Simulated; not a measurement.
# Carriers in CdTe

Aim: where do the bands of CdTe have their extrema, how heavy are electrons and holes, and what Seebeck coefficient follows?

Method: DFT r2SCAN, scalar-relativistic, plane waves, PAW; PAW set soft_1.

## 1. The structure

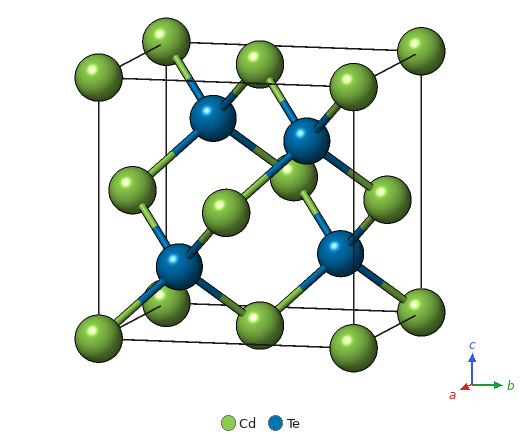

Start, viewed slightly off an axis; cadmium green, tellurium blue. This picture shows the conventional cell, with its axes. Bonds to atoms that aren't drawn are left out. Some periodic images of atoms are drawn too.

## 2. A first look on a coarse mesh

A cheap first run: it tells metal from semiconductor and sets the mesh and the occupations of what follows.

Contents of input.yaml:

```yaml
crystal:
  lattice:
    - [0.0, 3.241, 3.241]
    - [3.241, 0.0, 3.241]
    - [3.241, 3.241, 0.0]
  atoms:
    - { symbol: Cd, position: [0.0, 0.0, 0.0] }
    - { symbol: Te, position: [0.25, 0.25, 0.25] }
kpoints:
  mp_grid: { grid: [6, 6, 6] }
hamiltonian:
  xc: r2scan
  pseudopotentials: { kind: paw, paw: { folder: soft_1 } }
scf:
  occupations: { method: gaussian, width: 0.1 }
output:
  forces: true
  stress: true
  eigenvalues: true
```

The run is started by

```sh
> dft run input.yaml --threads 4 --pin off --max-ram 9216MiB --backend cpu --events-out ev --progress --plain --runs-dir out
```

Numbers of over 12 decimals in the logs are rounded to 6 here.

Output:

```text
Engine: dft, x86_64-unknown-linux-gnu
Pseudopotentials: kind: paw
Pseudopotential: Cd, paw, valence charge 20, recommended cutoff 500 eV (meta_gga), soft_1/Cd.paw
Pseudopotential: Te, paw, valence charge 16, recommended cutoff 500 eV (meta_gga), soft_1/Te.paw
Functional definition: r2SCAN
  parameter k0 = 0.174
  parameter k1 = 0.065
  parameter a1 = 4.9479
  exchange = r2scan_x(k0 = k0, k1 = k1, a1 = a1)
  correlation = r2scan_c
Crystal: 2 atoms, lattice volume = 68.087 Å³
Basis set: ecut = 500 eV, 1759 PW (Γ), exchange–correlation on 144×144×144 points (64 copies of the dense FFT grid, shifted against one another)
Bands: 22, of which v1, the nominal top of the filled ones, is band 18 counted from 1 (17 counted from 0)
Symmetry: 24 space group operations
Space group: F-43m (ITA 216), of the structure as read, at distance tolerance 4.1e-5 Å
k-points: 16 of 216 (time reversal used)
Non-local potential: Cd, projectors of the file, l = 0: 3, l = 1: 2, l = 2: 2, l = 3: 1
Non-local potential: Te, projectors of the file, l = 0: 2, l = 1: 2, l = 2: 2, l = 3: 1
PAW form: soft (Blöchl's): semilocal exchange-correlation on the pseudo side does not see the compensation charge
PAW frozen core: Cd, regenerated for the run's functional (the file was generated under x = pbe(κ = 0.804, μ = 0.219515), c = pbe(β = 0.066725))
PAW frozen core: Te, regenerated for the run's functional (the file was generated under x = pbe(κ = 0.804, μ = 0.219515), c = pbe(β = 0.066725))
PAW one-centre angular grid: Cd, 590 points (default); XC on 160 Gauss nodes
PAW one-centre angular grid: Te, 590 points (default); XC on 160 Gauss nodes
Initial density: superposition of atomic densities (chi_scale 0.1, normalization cell, long waves kept (reshape's long-wave potential 0.00 eV rms))
Initial wavefunctions: pseudopotential atomic-orbital guess
Functional: x = r2scan, c = r2scan; τ floored in thin density (d = 2e-4 eV/Å³)
iter 1 solved again at ethr=6.61e-4 eV; its pass at ethr=3.10e-3 eV (dr2=2.38e-1 eV) is discarded
SCF iter   1: F=—  HF=-15264.194259 eV  |F-HF|=—  |Δ(HF+E_count)|=         —  Δρ=2.31e-2  dr2=2.39e-1  dr2_τ=7.60e-3  ethr=6.61e-4  ⟨swp⟩=1.1  Hψ=2224  notcnv=0
preconditioner: auto → none  [insulator: Δε(μ)=1.019 eV  Ē_g=12.249 eV  σ=0.100 eV  W_gap=1.00  n_scr=14 (ndim 8)  ℏωp=19.1 eV  f_vac=0.156  D(μ)=0.00/eV (n_scr^D=0)  ε∞_Penn≈3.4]
SCF iter   2: F=—  HF=-15264.247101 eV  |F-HF|=—  |Δ(HF+E_count)|=   5.28e-2  Δρ=1.01e-2  dr2=4.81e-2  dr2_τ=4.32e-3  ethr=6.61e-4  ⟨swp⟩=4.0  Hψ=762  notcnv=0
SCF iter   3: F=—  HF=-15264.267101 eV  |F-HF|=—  |Δ(HF+E_count)|=   2.00e-2  Δρ=4.97e-3  dr2=9.30e-3  dr2_τ=4.34e-4  ethr=1.34e-4  ⟨swp⟩=2.0  Hψ=629  notcnv=0
SCF iter   4: F=—  HF=-15264.271085 eV  |F-HF|=—  |Δ(HF+E_count)|=   3.98e-3  Δρ=5.94e-4  dr2=9.15e-5  dr2_τ=9.41e-6  ethr=2.58e-5  ⟨swp⟩=2.6  Hψ=697  notcnv=0
SCF iter   5: F=—  HF=-15264.271142 eV  |F-HF|=—  |Δ(HF+E_count)|=   5.71e-5  Δρ=1.33e-4  dr2=8.78e-6  dr2_τ=1.79e-7  ethr=2.54e-7  ⟨swp⟩=2.0  Hψ=537  notcnv=0
SCF iter   6: F=—  HF=-15264.271141 eV  |F-HF|=—  |Δ(HF+E_count)|=   8.44e-7  Δρ=2.79e-5  dr2=1.90e-7  dr2_τ=1.93e-8  ethr=2.44e-8  ⟨swp⟩=2.0  Hψ=580  notcnv=0
SCF iter   7: F=-15264.271142 eV  HF=-15264.271142 eV  |F-HF|=2.38e-9  |Δ(HF+E_count)|=   1.87e-7  Δρ=5.09e-6  dr2=9.33e-9  dr2_τ=7.74e-10  ethr=2.78e-10  ⟨swp⟩=8.6  Hψ=1760  notcnv=0
SCF 1 converged in 7 iterations: F = -15264.271142 eV  dr2 = 9.33e-9
  greatest PAW one-centre occupation: 1.002 electrons in one spin orbital (limit 2), on the Cd atom at site 0 (counted from 0), in its partial waves of l = 0
SCF converged after 7 iterations
Free energy (F): -15264.271142 eV
Harris-Foulkes:  -15264.271142 eV  (|F-HF|=2.38e-9)
Internal energy: -15264.271142 eV  (E = F + TS)
E sigma→0 (E₀):  -15264.271142 eV
Fermi energy:    7.839385 eV
--- Per-component energies (eV) ---
  E_band       = -827.324765
  E_kinetic    = 612.786239
  E_local      = -5813.224916  (includes V_loc(G=0)·N_el)
  E_nonlocal   = 188.069067
  E_hartree    = 2739.901505
  E_xc         = -261.261529
  E_vxc        = -324.657801  (∫ρ·V_xc dr)
  E_paw        = -8819.444407  (= ΣΔE_a)
  E_vpaw       = -991.486740  (= ΣTr[D̂ρ^β])
  E_aug_tail   = 0.000034  (compensation charges beyond the density's cutoff)
  E_vtau       = 21.391470  (kinetic-family band-sum trace: ∫τ·v_τ [+ j·A + Jᵃ·Aᵃ] dr)
  E_ewald      = -3910.817245
  E_core_change = -0.279891  (= ΣΔE_core)
  E_smearing   = -0.000000  (= −TS)
  E_closure    = 0.000000  (closes the sum)
  Σ components = -15264.271142   (vs F -15264.271142, Δ=0.00e0)
--- Forces (eV/Å), atoms counted from 1 ---
  atom   1  Cd     0.00000000     0.00000000    -0.00000000
  atom   2  Te    -0.00000000     0.00000000     0.00000000
  max |Σ_I F_I| component: 3.70e-17 eV/Å
--- Stress (GPa, compression-positive) ---
        1.555115      -0.000000      -0.000000
        0.000000       1.555115       0.000000
       -0.000000       0.000000       1.555115
  P = ⅓ Tr σ = 1.5551 GPa (15.551 kbar)
--- Band table (eV; the first three rows and the last of 16) ---
  k-point 0: bands = [... 14 lower, -1.1029, 7.1990, 7.1990, 7.1990, 8.4713, 12.2456, 12.2456, 12.2456]
  k-point 1: bands = [... 14 lower, -1.1039, 5.5200, 6.9690, 6.9690, 9.4899, 12.3342, 12.5910, 12.5910]
  k-point 2: bands = [... 14 lower, -0.9908, 3.5954, 6.5802, 6.5802, 9.5553, 12.8595, 12.8595, 13.8816]
  k-point 15: bands = [... 14 lower, -0.5085, 2.9529, 4.9332, 5.0372, 11.2858, 11.2943, 14.4029, 14.6567]
```

Run time: 3.6 s. Hardware: 4 threads of Intel Xeon at 2.50GHz (Skylake/Cascade Lake), shared host; peak memory 0.55 GiB.

In the SCF lines HF is the Harris–Foulkes energy and dr2 the Hartree energy of the density residual, in eV; the loop may stop once dr2 is under the threshold and the program's other checks hold. Hψ counts applications of the Hamiltonian.

This step gave:

* free energy: -15264.2711 eV
* pressure: 1.555 GPa
* energy per atom: -7632.1356 eV
* volume per atom: 34.04 Å³/atom
* VBM k: 0, 0, 0
* CBM k: 0, 0, 0
* gap on the ground-state mesh: 1.272 eV
* direct gap on the ground-state mesh: 1.272 eV

The cell starts compressed (1.6 GPa), and the mesh shows a gap of 1.27 eV.

## 3. Relaxation

Gaps and masses hang on the geometry, which is therefore relaxed at this level first.

Changes to input.yaml since step 2:

```diff
@@ -14,3 +14,3 @@
 scf:
-  occupations: { method: gaussian, width: 0.1 }
+  occupations: { method: gaussian, width: 0.02 }
 output:
@@ -19 +19,6 @@
   eigenvalues: true
+relax:
+  adjacent_minimum: "off"
+  f_tol: 0.005
+  max_steps: 80
+  cell: { stress_tol: 0.05 }
```

Output:

```text
[...]
Crystal: 2 atoms, lattice volume = 68.087 Å³
Basis set: ecut = 500 eV, 1759 PW (Γ), exchange–correlation on 144×144×144 points (64 copies of the dense FFT grid, shifted against one another)
Bands: 22, of which v1, the nominal top of the filled ones, is band 18 counted from 1 (17 counted from 0)
Symmetry: 24 space group operations
[...]
k-points: 16 of 216 (time reversal used)
[...]
SCF iter   7: F=-15264.271142 eV  HF=-15264.271142 eV  |F-HF|=6.34e-9  |Δ(HF+E_count)|=   1.75e-7  Δρ=5.49e-6  dr2=8.98e-9  dr2_τ=2.60e-9  ethr=2.78e-10  ⟨swp⟩=7.5  Hψ=1715  notcnv=0
SCF 1 converged in 7 iterations: F = -15264.271142 eV  dr2 = 8.98e-9
[...]
relax step   1: F+E_penalty+E_count = -15264.27114165 eV  Δ(F+E_penalty+E_count) = +0.000e0 eV  max|allowed force component| = 1.573e-16 eV/Å  Δτ_max = 0.0000 Å  P = +1.555 GPa  Ω = 68.087 Å³  (7 SCF iters, dr2 threshold 1.00e-7 eV, accepted)
Crystal: 2 atoms, lattice volume = 71.917 Å³
Basis set: ecut = 500 eV, 1837 PW (Γ), exchange–correlation on 144×144×144 points (64 copies of the dense FFT grid, shifted against one another)
[...]
SCF iter   8: F=-15264.278330 eV  HF=-15264.278330 eV  |F-HF|=1.29e-9  |Δ(HF+E_count)|=   3.50e-8  Δρ=1.81e-6  dr2=1.82e-9  dr2_τ=1.63e-11  ethr=5.56e-10  ⟨swp⟩=5.2  Hψ=1283  notcnv=0
SCF 2 converged in 8 iterations: F = -15264.278330 eV  dr2 = 1.82e-9
relax step   2: F+E_penalty+E_count = -15264.27833029 eV  Δ(F+E_penalty+E_count) = -7.189e-3 eV  max|allowed force component| = 7.286e-17 eV/Å  Δτ_max = 0.0000 Å  P = -0.744 GPa  Ω = 71.917 Å³  energy of the carried Pulay correction = -1.107e-3 eV  (8 SCF iters, dr2 threshold 2.00e-7 eV, accepted)
Crystal: 2 atoms, lattice volume = 70.631 Å³
Basis set: ecut = 500 eV, 1807 PW (Γ), exchange–correlation on 144×144×144 points (64 copies of the dense FFT grid, shifted against one another)
[...]
SCF iter   6: F=-15264.281926 eV  HF=-15264.281926 eV  |F-HF|=6.59e-8  |Δ(HF+E_count)|=   1.73e-7  Δρ=1.31e-5  dr2=1.36e-7  dr2_τ=5.53e-10  ethr=5.56e-10  ⟨swp⟩=3.0  Hψ=1325  notcnv=0
SCF 3 converged in 6 iterations: F = -15264.281926 eV  dr2 = 1.36e-7
relax step   3: F+E_penalty+E_count = -15264.28192623 eV  Δ(F+E_penalty+E_count) = -3.596e-3 eV  max|allowed force component| = 6.592e-17 eV/Å  Δτ_max = 0.0000 Å  P = -0.049 GPa  Ω = 70.631 Å³  energy of the carried Pulay correction = -7.422e-4 eV  (6 SCF iters, dr2 threshold 2.00e-7 eV, accepted)
[...]
SCF iter   6: F=-15264.282683 eV  HF=-15264.282683 eV  |F-HF|=1.02e-10  |Δ(HF+E_count)|=  5.37e-10  Δρ=1.70e-7  dr2=2.81e-12  dr2_τ=6.70e-12  ethr=1.00e-12  ⟨swp⟩=7.8  Hψ=1804  notcnv=0
SCF 4 converged in 6 iterations: F = -15264.282683 eV  dr2 = 2.81e-12
relax step   4: F+E_penalty+E_count = -15264.28268260 eV  Δ(F+E_penalty+E_count) = -7.564e-4 eV  max|allowed force component| = 7.286e-17 eV/Å  Δτ_max = 0.0000 Å  P = -0.046 GPa  Ω = 70.631 Å³  stress off target by 4.57e-2 GPa  SCF on the basis re-selected at this cell (its energy is not comparable with the rows above)  (6 SCF iters)
basis re-selected at this cell: Δ(F+E_penalty+E_count) = -7.564e-4 eV, ΔP = +0.004 GPa vs the last step (what re-selecting the basis moved, of the pressure what is left beyond the Pulay correction that the steps carried, after the strain that the cell walked since its last selection, with what the two solves' SCF thresholds leave and, on support functions, any second-order correction that the steps lacked; it is no m [...]
SCF converged after 6 iterations
Free energy (F): -15264.282683 eV
[...]
Internal energy: -15264.282683 eV  (E = F + TS)
E sigma→0 (E₀):  -15264.282683 eV
Fermi energy:    7.265437 eV
[...]
--- Stress (GPa, compression-positive) ---
       -0.045671      -0.000000      -0.000000
       -0.000000      -0.045671       0.000000
       -0.000000       0.000000      -0.045671
  P = ⅓ Tr σ = -0.0457 GPa (-0.457 kbar)
--- Band table (eV; the first three rows and the last of 16) ---
  k-point 0: bands = [... 14 lower, -1.5250, 6.6884, 6.6884, 6.6884, 7.8421, 11.7587, 11.7587, 11.7587]
  k-point 1: bands = [... 14 lower, -1.5259, 5.0604, 6.4755, 6.4755, 8.8782, 11.8022, 12.0878, 12.0878]
  k-point 2: bands = [... 14 lower, -1.4112, 3.2352, 6.1129, 6.1129, 8.9916, 12.3540, 12.3540, 13.2645]
  k-point 15: bands = [... 14 lower, -0.9811, 2.6225, 4.5633, 4.6739, 10.7051, 10.8137, 13.8135, 14.0818]
--- Relaxed structure (3 steps of the walk, 3 accepted, 1 SCFs on fresh bases) ---
  F+E_penalty+E_count = -15264.28268260 eV   max|allowed force component| = 7.286e-17 eV/Å   (the final SCF, on the basis selected at the relaxed cell)
  cell:  # Å, volume = 70.6312 Å³
    - [0, 3.280869, 3.280869]
    - [3.280869, 0, 3.280869]
    - [3.280869, 3.280869, 0]
  atoms:
    - { symbol: Cd, position: [0, 0, 0] }
    - { symbol: Te, position: [0.250000, 0.250000, 0.250000] }
```

The job ended after 18 s (4 threads; peak memory 0.59 GiB).

Step by step:

```
step  energy less that of the first step (eV)  largest force component (eV/Å)  pressure (GPa)  volume (Å³)
   1                                   0.0000                          0.0000            1.56        68.09
   2                                  -0.0072                          0.0000           -0.74        71.92
   3                                  -0.0108                          0.0000           -0.05        70.63
  4*                                  -0.0115                          0.0000           -0.05        70.63
```

Relaxation steps marked * repeat the geometry before them on a plane-wave basis chosen anew for their cell, so energy and pressure can jump there.

Forces are held to the 24 operations that the run works with; a distortion that breaks them can't arise in this run.

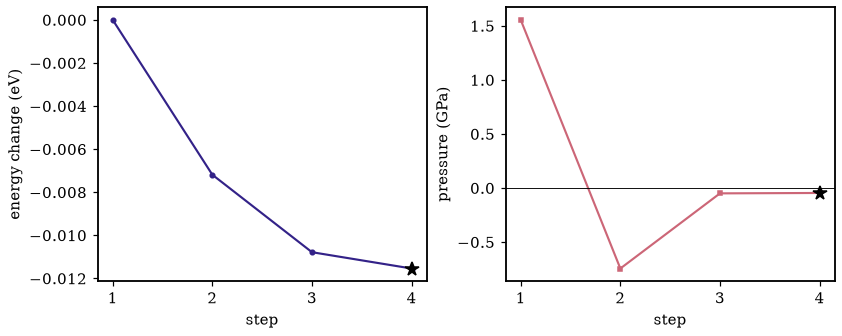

Energy and pressure along the relaxation. Stars mark steps on a basis chosen anew.

```
conventional cell, symmetrised  before  after  change
                         a (Å)   6.482  6.562  +1.2 %
                         b (Å)   6.482  6.562  +1.2 %
                         c (Å)   6.482  6.562  +1.2 %
              volume (Å³/atom)   34.04  35.32  +3.7 %
```

Final coordinates:

```
Cd Te
1.0
     0.00000    3.28087    3.28087
     3.28087    0.00000    3.28087
     3.28087    3.28087    0.00000
Cd Te
1 1
Direct
  0.00000 0.00000 0.00000
  0.25000 0.25000 0.25000
```

Numbers from this step:

| Quantity | Value |
| --- | --- |
| free energy | -15264.2827 eV |
| pressure | -0.04567 GPa |
| energy per atom | -7632.1413 eV |
| volume per atom | 35.32 Å³/atom |
| gap on the ground-state mesh | 1.154 eV |
| direct gap on the ground-state mesh | 1.154 eV |

The relaxation ends with a pressure of -0.05 GPa.

## 4. Tight relaxation

The runs that follow take small differences, which need a base closer to rest than an ordinary relaxation gives.

input.yaml, the sections that differ from step 3:

```yaml
crystal:
  lattice:
    - [0.0, 3.2808693188, 3.2808693188]
    - [3.2808693188, 0.0, 3.2808693188]
    - [3.2808693188, 3.2808693188, 0.0]
  atoms:
    - { symbol: Cd, position: [0.0, 0.0, 0.0] }
    - { symbol: Te, position: [0.25, 0.25, 0.25] }
scf:
  occupations: { method: fixed }
relax:
  adjacent_minimum: "off"
  f_tol: 0.001
  max_steps: 60
  cell: { stress_tol: 0.01 }
# kpoints, hamiltonian, output: as in step 3
```

Output:

```text
[...]
Crystal: 2 atoms, lattice volume = 70.631 Å³
Basis set: ecut = 500 eV, 1807 PW (Γ), exchange–correlation on 144×144×144 points (64 copies of the dense FFT grid, shifted against one another)
Bands: 22, of which v1, the nominal top of the filled ones, is band 18 counted from 1 (17 counted from 0)
Symmetry: 24 space group operations
[...]
k-point 15: bands = [... 14 lower, -0.9667, 2.6325, 4.5745, 4.6849, 10.7229, 10.8283, 13.8315, 14.0992]
--- Relaxed structure (3 steps of the walk, 3 accepted, 1 SCFs on fresh bases) ---
[...]
cell:  # Å, volume = 70.5512 Å³
    - [0, 3.279629, 3.279629]
    - [3.279629, 0, 3.279629]
    - [3.279629, 3.279629, 0]
  atoms:
    - { symbol: Cd, position: [0, 0, 0] }
    - { symbol: Te, position: [0.25, 0.25, 0.25] }
[key lines of the parts left out:]
SCF converged after 5 iterations
Free energy (F): -15264.282712 eV
Fermi energy:    6.703832 eV
P = ⅓ Tr σ = -0.0001 GPa (-0.001 kbar)
```

Run time: 16 s. Hardware: 4 threads; peak memory 0.58 GiB; 53 s of CPU time.

Little changed from the start: no atom moved by 0.005 Å and no cell edge by 0.1 %.

Numbers from this step:

```yaml
pressure: -1.24e-4 GPa
energy_per_atom: -7632.1414 eV
volume_per_atom: 35.28 Å³/atom
gap_on_the_ground_state_mesh: 1.157 eV
direct_gap_on_the_ground_state_mesh: 1.157 eV
```

## 5. Band mesh and path

Transport needs the bands over the whole zone. They are solved at fixed density on 16×16×16 points, with empty bands.

Contents of input.yaml:

```yaml
crystal:
  lattice:
    - [0.0, 3.2796291239, 3.2796291239]
    - [3.2796291239, 0.0, 3.2796291239]
    - [3.2796291239, 3.2796291239, 0.0]
  atoms:
    - { symbol: Cd, position: [0.0, 0.0, 0.0] }
    - { symbol: Te, position: [0.25, 0.25, 0.25] }
kpoints:
  mp_grid: { grid: [6, 6, 6] }
  band_path:
    path:
      - [[0.0, 0.0, 0.0], [-0.5, -0.5, 0.0], [-0.375, -0.375, 0.25]]
      - [[-0.375, 0.0, 0.375], [0.0, 0.0, 0.0], [0.0, 0.0, 0.5], [-0.5, -0.25, 0.25], [-0.5, -0.5, 0.0]]
    npoints: 8
hamiltonian:
  xc: r2scan
  pseudopotentials: { kind: paw, paw: { folder: soft_1 } }
scf:
  occupations: { method: gaussian, width: 0.01 }
  n_extra_bands: 8
output:
  eigenvalues: true
  boltztrap: { nscf_kmesh: [16, 16, 16] }
checkpoint:
  read: start.run
  write: ck
  compress: false
  write_wavefunctions: false
  write_every: 100000
```

Output:

```text
[...]
Crystal: 2 atoms, lattice volume = 70.551 Å³
Basis set: ecut = 500 eV, 1807 PW (Γ), exchange–correlation on 144×144×144 points (64 copies of the dense FFT grid, shifted against one another)
Bands: 26, of which v1, the nominal top of the filled ones, is band 18 counted from 1 (17 counted from 0)
Symmetry: 24 space group operations
[...]
k-points: 16 of 216 (time reversal used)
[...]
SCF iter   2: F=-15264.282712 eV  HF=-15264.282712 eV  |F-HF|=9.46e-11  |Δ(HF+E_count)|=   8.87e-8  Δρ=5.53e-7  dr2=1.16e-10  dr2_τ=3.08e-11  ethr=1.00e-12  ⟨swp⟩=7.9  Hψ=1905  notcnv=0
SCF 1 converged in 2 iterations: F = -15264.282712 eV  dr2 = 1.16e-10
[...]
NSCF: frozen V_eff on 50 k-points
[...]
SCF converged after 2 iterations
Free energy (F): -15264.282712 eV
[...]
Internal energy: -15264.282712 eV  (E = F + TS)
E sigma→0 (E₀):  -15264.282712 eV
Fermi energy:    7.282562 eV
[...]
--- Band table (eV; the first three rows and the last of 16) ---
  k-point 0: bands = [... 14 lower, -1.5121, 6.7038, 6.7038, 6.7038, 7.8612, 11.7735, 11.7735, 11.7735, ... 4 higher]
  k-point 1: bands = [... 14 lower, -1.5129, 5.0743, 6.4905, 6.4905, 8.8968, 11.8183, 12.1031, 12.1031, ... 4 higher]
  k-point 2: bands = [... 14 lower, -1.3983, 3.2461, 6.1271, 6.1271, 9.0088, 12.3694, 12.3694, 13.2833, ... 4 higher]
  k-point 15: bands = [... 14 lower, -0.9667, 2.6325, 4.5745, 4.6849, 10.7229, 10.8283, 13.8315, 14.0992, ... 4 higher]
```

The job ended after 19 s (4 threads; peak memory 0.6 GiB; 69 s of CPU time).

Electronic bands along the path, in eV, zero at the Fermi level of the run; v1 is the highest filled band, c1 the lowest empty one:

```csv
point,v3,v2,v1,c1,c2,c3,c4
Γ,-0.58,-0.58,-0.58,0.58,4.49,4.49,4.49
X,-4.75,-2.36,-2.36,2.38,2.42,8.66,9.06
U,-4.64,-3.03,-2.05,2.67,4.24,7.19,7.33
jump to K,-4.64,-3.03,-2.05,2.67,4.24,7.19,7.33
Γ,-0.58,-0.58,-0.58,0.58,4.49,4.49,4.49
L,-4.86,-1.31,-1.31,1.62,5.04,5.04,6.78
W,-4.61,-2.82,-2.67,3.96,4.38,5.47,6.15
X,-4.75,-2.36,-2.36,2.38,2.42,8.66,9.06
```

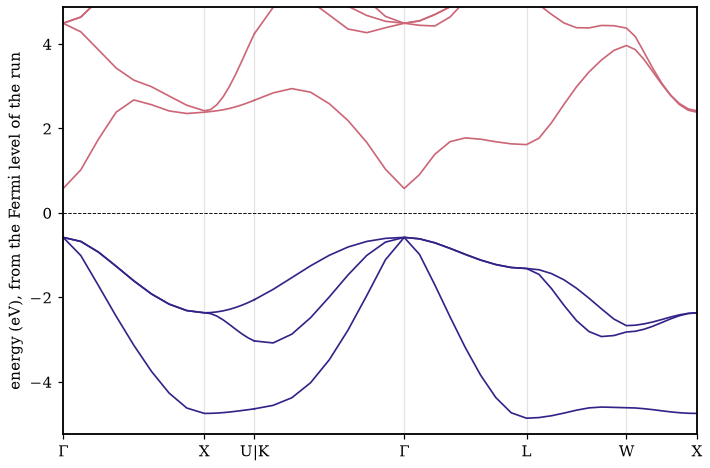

Electronic bands along the path; lines of filled and empty bands in two colours.

The path shows a direct gap of 1.16 eV (valence top at Γ, conduction bottom at Γ).

(Continued in part 2 of 2.)

[Launcher and loader lines and one remark on files are left out of these logs.]

[Logs are printed without paths, hosts, clocks, repeated set-up lines and the standing remarks that a program may print on its own settings, such as how far it seeks lower states.]

[Hosts, paths, dates, database ids (printed as entryN), source tags and the programs' standing remarks are cut or masked in the printed files.]
